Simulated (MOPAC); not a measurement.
**Geometry relaxation of CH5ClOSi2 (charge −1) (part 1 of 2)**

- system: CH5ClOSi2, charge −1, multiplicity 2
- method: PM6, unrestricted, COSMO solvent benzene (MOPAC 23.2.5)

The geometry comes from this level: GFN2-xTB.

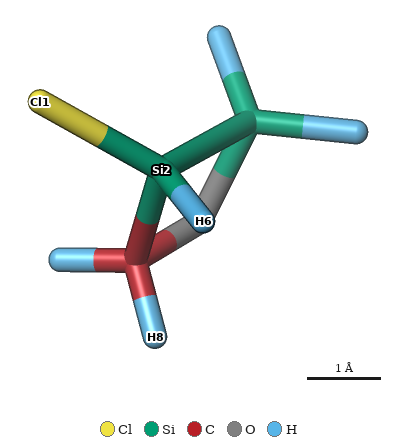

Fig. 1: The structure as given in the input (stick view, seen at a tilt; atoms are numbered from 1 in the order of the input).

## The input (mopac_ase.py)
```python
from ase.calculators.mopac import MOPAC
from ase.optimize import BFGS
from ase.io import read

mol = read("mol.xyz")
calc = MOPAC(label="job", method="PM6", task="1SCF GRADIENTS EPS=2.27 AUX(PRECISION=6) THREADS=1 UHF DOUBLET", charge=-1)
mol.calc = calc
opt = BFGS(mol, trajectory="opt.traj")
done = opt.run(fmax=0.05, steps=80)
print("converged:", done)
e = mol.get_potential_energy()
print("energy / eV: %.6f" % e)
print("forces (eV/A):")
for sym, f in zip(mol.get_chemical_symbols(), mol.get_forces()):
    print(f"{sym:2s} {f[0]:10.5f} {f[1]:10.5f} {f[2]:10.5f}")
print("dipole (e A):", mol.get_dipole_moment().round(4))
print("heat of formation (kcal/mol): %.4f" % (calc.get_final_heat_of_formation() / 0.0433641153))
print("final positions (A):")
for atom in mol:
    print(f"{atom.symbol:2s} {atom.x:11.6f} {atom.y:11.6f} {atom.z:11.6f}")
```

## File mol.xyz
```
10

Cl    -2.839690    -0.214800    -0.382800
Si    -1.068290     0.120740     0.535660
C      0.285710    -1.174900     0.044620
O      1.301500    -0.282970    -0.443030
Si     0.716670     1.258510    -0.434520
H     -1.333240     0.051010     1.975550
H      0.020370    -1.864980    -0.760150
H      0.713670    -1.764350     0.857950
H      1.567270     2.095540     0.407730
H      0.636030     1.776200    -1.800990
```

Machine: 1 thread of Arm Neoverse N1, 16 GiB of memory available, shared host.

Command:
```bash
export ASE_MOPAC_COMMAND="mopac PREFIX.mop > /dev/null 2>&1"
python mopac_ase.py
```

## What the program printed
```
Step          Energy          fmax
BFGS:    0        -5.300710        2.749136
BFGS:    1        -5.539681        2.042938
BFGS:    2        -5.792352        0.928034
BFGS:    3        -5.829294        0.875034
BFGS:    4        -5.911961        0.706024
BFGS:    5        -5.934147        0.595128
BFGS:    6        -5.959371        0.374038
BFGS:    7        -5.967336        0.269315
BFGS:    8        -5.978966        0.272061
BFGS:    9        -5.983116        0.212334
BFGS:   10        -5.987326        0.147428
BFGS:   11        -5.990053        0.154906
BFGS:   12        -5.993497        0.141497
BFGS:   13        -5.994782        0.126210
BFGS:   14        -5.996399        0.092229
BFGS:   15        -5.998789        0.092398
BFGS:   16        -6.000138        0.119196
BFGS:   17        -6.001409        0.141592
BFGS:   18        -6.002725        0.114290
BFGS:   19        -6.003542        0.057968
BFGS:   20        -6.004987        0.054726
BFGS:   21        -6.005979        0.070351
BFGS:   22        -6.006744        0.091562
BFGS:   23        -6.008016        0.079774
BFGS:   24        -6.010191        0.079889
BFGS:   25        -6.010533        0.064176
BFGS:   26        -6.011047        0.060343
BFGS:   27        -6.011931        0.063607
BFGS:   28        -6.012326        0.057133
BFGS:   29        -6.012844        0.061070
BFGS:   30        -6.013367        0.065355
BFGS:   31        -6.015903        0.062040
BFGS:   32        -6.015789        0.058871
BFGS:   33        -6.016003        0.050168
BFGS:   34        -6.015946        0.048432
converged: True
energy / eV: -6.015946
forces (eV/A):
Cl   -0.00816   -0.00117   -0.00849
Si   -0.00573    0.00391    0.04793
C    -0.00803    0.00285   -0.00305
O     0.01338   -0.01468   -0.00952
Si   -0.00655   -0.00276    0.00215
H     0.00929    0.01246   -0.01907
H    -0.00111   -0.00726    0.00135
H     0.01038    0.01060   -0.01593
H    -0.01257   -0.00223    0.01781
H     0.00911   -0.00172   -0.01319
dipole (e A): [ 0.0999 -0.1128  0.142 ]
heat of formation (kcal/mol): -138.7310
final positions (A):
Cl   -2.906114   -0.436715   -0.319899
Si   -1.039392    0.284983    0.413252
C     0.298099   -1.153293   -0.006607
O     1.442386   -0.380039   -0.511602
Si    0.646806    1.161329   -0.292389
H    -1.297732    0.275319    1.900894
H     0.012071   -1.847272   -0.815051
H     0.663718   -1.746224    0.848139
H     1.603841    2.039874    0.410938
H     0.576317    1.802039   -1.627655
```

## Trajectory as extended XYZ (Å, eV, eV/Å), 22 of the 35 frames kept, from step=0 to step=34
```
10
Properties=species:S:1:pos:R:3:forces:R:3 step=0 energy=-5.30071
Cl   -2.8397   -0.2148   -0.3828   -0.8003  -0.2538  -0.3900
Si   -1.0683    0.1207    0.5357    0.6121   1.6946  -0.9954
C     0.2857   -1.1749    0.0446   -0.3088  -0.7513   0.3937
O     1.3015   -0.2830   -0.4430    1.8047  -1.3454  -0.7822
Si    0.7167    1.2585   -0.4345   -2.2280   0.3796   1.5651
H    -1.3332    0.0510    1.9755    0.1789   0.0554   0.6588
H     0.0204   -1.8650   -0.7601    0.0277  -0.1521  -0.3440
H     0.7137   -1.7644    0.8579    0.2791  -0.1311   0.2383
H     1.5673    2.0955    0.4077    0.3093   0.2953  -0.2175
H     0.6360    1.7762   -1.8010    0.1253   0.2089  -0.1268
10
Properties=species:S:1:pos:R:3:forces:R:3 step=2 energy=-5.79235
Cl   -2.8816   -0.2291   -0.4022   -0.1772  -0.1115  -0.0077
Si   -1.0335    0.2134    0.4878    0.1474   0.4173   0.1416
C     0.2827   -1.1945    0.0535    0.5654   0.4453  -0.4239
O     1.3775   -0.3446   -0.4795   -0.4595   0.1410   0.0419
Si    0.6051    1.2483   -0.3527    0.2768  -0.8786   0.1128
H    -1.3221    0.0567    1.9995    0.1559   0.2597  -0.5874
H     0.0209   -1.8745   -0.7771   -0.0178  -0.0274   0.0986
H     0.7285   -1.7737    0.8735   -0.0398  -0.0076   0.0348
H     1.5818    2.1123    0.3947   -0.2705  -0.0673  -0.2900
H     0.6407    1.7858   -1.7975   -0.1807  -0.1710   0.8793
10
Properties=species:S:1:pos:R:3:forces:R:3 step=3 energy=-5.82929
Cl   -2.8861   -0.2313   -0.4033   -0.1143  -0.0929   0.0273
Si   -1.0300    0.2233    0.4873    0.0999   0.2913   0.0734
C     0.2896   -1.1906    0.0488    0.3325   0.2706  -0.2574
O     1.3759   -0.3461   -0.4809   -0.1952   0.1197  -0.0503
Si    0.6034    1.2376   -0.3472    0.2812  -0.5963   0.0928
H    -1.3195    0.0604    1.9931    0.1248   0.2550  -0.5170
H     0.0208   -1.8752   -0.7766   -0.0072  -0.0100   0.0970
H     0.7286   -1.7741    0.8745   -0.0594   0.0482  -0.0288
H     1.5788    2.1121    0.3901   -0.2743  -0.1013  -0.2716
H     0.6385    1.7839   -1.7857   -0.1878  -0.1844   0.8345
10
Properties=species:S:1:pos:R:3:forces:R:3 step=5 energy=-5.93415
Cl   -2.9065   -0.2436   -0.4044    0.1293  -0.0029   0.1488
Si   -1.0142    0.2712    0.4793   -0.1430  -0.2527  -0.2451
C     0.3135   -1.1763    0.0310   -0.3466  -0.0905   0.1665
O     1.3871   -0.3532   -0.4989    0.5342  -0.1131  -0.2366
Si    0.6038    1.1886   -0.3173    0.1912   0.2253   0.0713
H    -1.3054    0.0878    1.9508   -0.0368   0.1968  -0.0647
H     0.0207   -1.8777   -0.7711    0.0151   0.0342   0.0390
H     0.7260   -1.7693    0.8732   -0.0575   0.1788  -0.1454
H     1.5550    2.1049    0.3604   -0.0838  -0.0813  -0.0215
H     0.6199    1.7676   -1.7030   -0.2023  -0.0944   0.2878
10
Properties=species:S:1:pos:R:3:forces:R:3 step=6 energy=-5.95937
Cl   -2.9084   -0.2480   -0.3987    0.1163  -0.0032   0.1245
Si   -1.0145    0.2776    0.4678   -0.1278  -0.2407  -0.2562
C     0.3102   -1.1722    0.0295   -0.0342   0.1445  -0.0556
O     1.4090   -0.3592   -0.5134    0.1289  -0.1813  -0.0117
Si    0.6128    1.1771   -0.3046    0.0699  -0.1422   0.1065
H    -1.3018    0.1054    1.9325   -0.0630   0.1586   0.0666
H     0.0211   -1.8773   -0.7675   -0.0069   0.0194  -0.0115
H     0.7229   -1.7610    0.8676   -0.0223   0.1185  -0.0379
H     1.5434    2.0995    0.3494    0.1268   0.0799   0.1608
H     0.6052    1.7582   -1.6624   -0.1877   0.0464  -0.0856
10
Properties=species:S:1:pos:R:3:forces:R:3 step=8 energy=-5.97897
Cl   -2.9023   -0.2517   -0.3866   -0.0575  -0.0603   0.0126
Si   -1.0240    0.2660    0.4457   -0.0419   0.0183   0.0437
C     0.3071   -1.1621    0.0236    0.2152   0.0045  -0.1664
O     1.4318   -0.3737   -0.5235   -0.0753  -0.0733   0.0878
Si    0.6256    1.1599   -0.2909   -0.0007  -0.1450  -0.0022
H    -1.3034    0.1288    1.9223   -0.0129   0.1176  -0.0254
H     0.0208   -1.8755   -0.7656   -0.0222  -0.0057  -0.0628
H     0.7186   -1.7469    0.8613   -0.0231   0.0391   0.0663
H     1.5440    2.1006    0.3533    0.1494   0.0545   0.1838
H     0.5818    1.7545   -1.6397   -0.1310   0.0504  -0.1373
10
Properties=species:S:1:pos:R:3:forces:R:3 step=10 energy=-5.98733
Cl   -2.9032   -0.2569   -0.3806   -0.1196  -0.0818  -0.0275
Si   -1.0302    0.2612    0.4380    0.0592   0.0789   0.0858
C     0.3147   -1.1598    0.0141    0.0391  -0.0977  -0.0197
O     1.4412   -0.3842   -0.5242    0.0454   0.0517   0.0081
Si    0.6310    1.1491   -0.2854    0.0394   0.1069  -0.0598
H    -1.3051    0.1456    1.9178    0.0067   0.0819  -0.0280
H     0.0196   -1.8751   -0.7690    0.0027  -0.0247  -0.0846
H     0.7153   -1.7383    0.8621   -0.0260  -0.0028   0.0588
H     1.5526    2.1030    0.3657    0.0293  -0.0935   0.0763
H     0.5641    1.7554   -1.6382   -0.0763  -0.0190  -0.0096
10
Properties=species:S:1:pos:R:3:forces:R:3 step=11 energy=-5.99005
Cl   -2.9066   -0.2606   -0.3795   -0.0943  -0.0767  -0.0174
Si   -1.0308    0.2618    0.4377    0.0861   0.0569   0.0236
C     0.3189   -1.1612    0.0100   -0.0551  -0.0726   0.0401
O     1.4447   -0.3866   -0.5238    0.0661   0.0839  -0.0137
Si    0.6331    1.1476   -0.2850    0.0505   0.1374  -0.0506
H    -1.3055    0.1529    1.9159    0.0043   0.0673   0.0027
H     0.0192   -1.8757   -0.7724    0.0264  -0.0180  -0.0726
H     0.7137   -1.7358    0.8641   -0.0235  -0.0141   0.0315
H     1.5566    2.1019    0.3721   -0.0072  -0.1317   0.0317
H     0.5566    1.7557   -1.6390   -0.0534  -0.0324   0.0248
10
Properties=species:S:1:pos:R:3:forces:R:3 step=13 energy=-5.99478
Cl   -2.9168   -0.2717   -0.3775    0.0133  -0.0509   0.0282
Si   -1.0272    0.2657    0.4363    0.0543   0.0068  -0.0865
C     0.3240   -1.1651    0.0040   -0.1048   0.0379   0.0593
O     1.4528   -0.3867   -0.5233   -0.0215   0.0568   0.0063
Si    0.6400    1.1487   -0.2859   -0.0010   0.0317  -0.0006
H    -1.3061    0.1709    1.9125   -0.0012   0.0392   0.0368
H     0.0207   -1.8771   -0.7819    0.0797   0.0253  -0.0118
H     0.7094   -1.7317    0.8687   -0.0130  -0.0243  -0.0350
H     1.5638    2.0927    0.3851   -0.0028  -0.1126  -0.0136
H     0.5394    1.7544   -1.6380   -0.0030  -0.0100   0.0170
10
Properties=species:S:1:pos:R:3:forces:R:3 step=15 energy=-5.99879
Cl   -2.9212   -0.2812   -0.3745    0.0632  -0.0369   0.0440
Si   -1.0228    0.2683    0.4318   -0.0545   0.0134  -0.0179
C     0.3213   -1.1647    0.0037   -0.0092   0.0518  -0.0059
O     1.4544   -0.3829   -0.5220   -0.0599  -0.0223   0.0291
Si    0.6441    1.1508   -0.2873   -0.0791  -0.0432   0.0205
H    -1.3063    0.1833    1.9117    0.0076   0.0308  -0.0208
H     0.0267   -1.8760   -0.7875    0.0690   0.0387   0.0176
H     0.7061   -1.7312    0.8689   -0.0109  -0.0220  -0.0432
H     1.5677    2.0804    0.3913    0.0484  -0.0372  -0.0014
H     0.5300    1.7531   -1.6362    0.0254   0.0269  -0.0218
10
Properties=species:S:1:pos:R:3:forces:R:3 step=16 energy=-6.00014
Cl   -2.9213   -0.2868   -0.3717    0.0621  -0.0334   0.0390
Si   -1.0221    0.2699    0.4286   -0.1073   0.0169   0.0491
C     0.3188   -1.1631    0.0040    0.0439   0.0272  -0.0316
O     1.4539   -0.3816   -0.5207   -0.0507  -0.0280   0.0327
Si    0.6436    1.1512   -0.2872   -0.0750  -0.0423   0.0033
H    -1.3062    0.1900    1.9110    0.0120   0.0288  -0.0551
H     0.0319   -1.8743   -0.7896    0.0392   0.0269   0.0151
H     0.7042   -1.7317    0.8675   -0.0152  -0.0186  -0.0315
H     1.5707    2.0731    0.3940    0.0554  -0.0123   0.0005
H     0.5265    1.7531   -1.6358    0.0356   0.0348  -0.0215
10
Properties=species:S:1:pos:R:3:forces:R:3 step=18 energy=-6.00272
Cl   -2.9181   -0.3008   -0.3638    0.0095  -0.0419   0.0117
Si   -1.0267    0.2733    0.4254   -0.0894   0.0131   0.0700
C     0.3151   -1.1593    0.0038    0.0523  -0.0216  -0.0298
O     1.4500   -0.3788   -0.5158    0.0371   0.0046   0.0047
Si    0.6389    1.1522   -0.2884   -0.0291   0.0078  -0.0046
H    -1.3055    0.2052    1.9079    0.0081   0.0226  -0.0310
H     0.0446   -1.8695   -0.7940   -0.0399  -0.0149  -0.0133
H     0.6991   -1.7342    0.8630   -0.0190  -0.0093   0.0083
H     1.5805    2.0562    0.3999    0.0220   0.0049  -0.0223
H     0.5221    1.7557   -1.6380    0.0483   0.0347   0.0063
```

Run time: the MOPAC run behind this (10 atoms in its input) took 4.5 s (wall time) on one thread of Arm Neoverse N1. The machine was shared with other jobs, which can slow a run.
